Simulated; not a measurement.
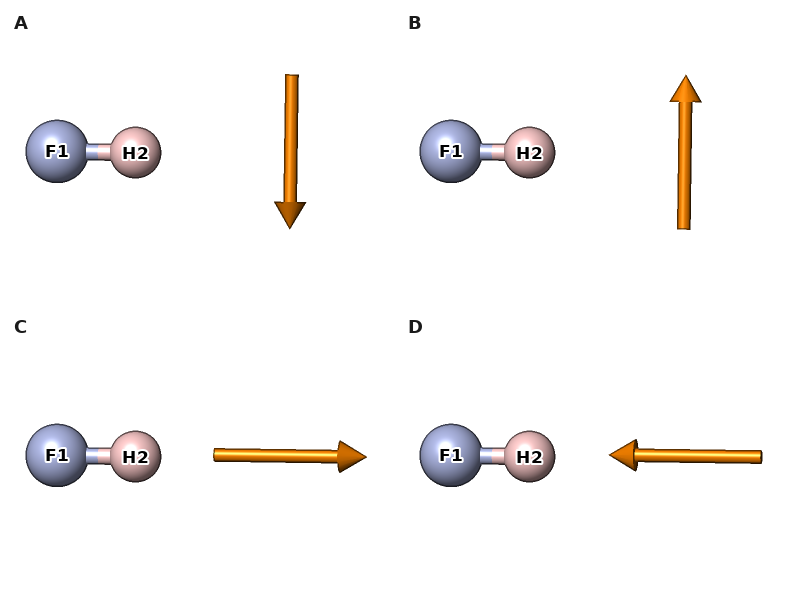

The same molecule four times, each with an arrow. The geometry was computed by an optimisation with PBE0-D4/def2-TZVP. Properties computed with RKS PBE0-D4/def2-TZVP.

Which arrow points along the dipole moment, from the negative to the positive end?

Answer. C. The dipole moment is 1.93 D; it points from the side of F1 to the side of H2 (the outermost atoms at the two ends).

The PBE0-D4/def2-TZVP vibrational analysis behind this (2 atoms in its input) took 0.9 s of wall time on 4 threads of Arm Neoverse V1. The host was shared, and the program was a development build.
